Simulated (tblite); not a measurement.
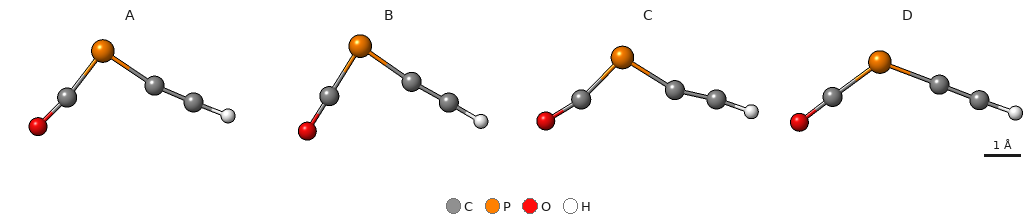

4 geometries from one relaxation of C$_{3}$HOP, in shuffled order. Style: ball-and-stick. Shown face on.

Computed with GFN2-xTB geometry optimisation, gas phase (tblite). 

### Order the frames from highest to lowest energy.

D, C, A, B. They are steps 0, 11, 19, 39, at +61.2 kJ/mol, +7.93 kJ/mol, +2.62 kJ/mol relative to the last. After 39 geometry steps the energy has fallen by 61.2 kJ/mol. The largest move after the best rigid fit is that of the O atom, 0.77 Å. By element the largest moves are O 0.77 Å, H 0.52 Å, P 0.45 Å, C 0.41 Å. Among the contacts that change: C–H 1.087 → 1.051 Å, C–P 1.798 → 1.766 Å, C–O 1.174 → 1.160 Å, C–C 1.208 → 1.203 Å. Among the angles between lasting bonds that change: C–P–C 122.7° → 86.9°, C–C–P 178.6° → 174.3°. Cost: 0.09 s on 1 thread of Arm Neoverse V2 (shared host).
